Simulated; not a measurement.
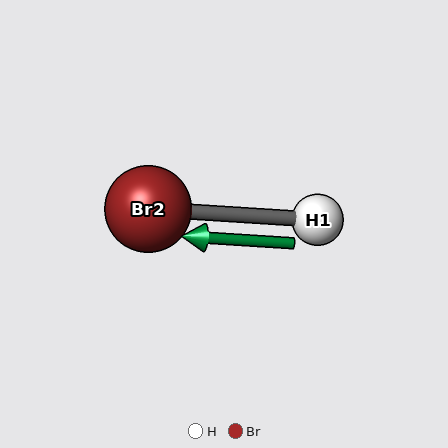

The arrows show one normal mode. Harmonic vibrations computed with RKS PBE0-D4/def2-TZVP at a stationary point of the same level.

Describe the motion.

Answer. Mostly Br–H stretching.

Estimate its harmonic wavenumber.

Answer. 2667 cm⁻¹; it is mode 1 of 1 counted from the lowest.

Timing: the PBE0-D4/def2-TZVP vibrational analysis behind this (2 atoms in its input) took 1.7 s on 4 threads (processor not recorded). The program was a development build.
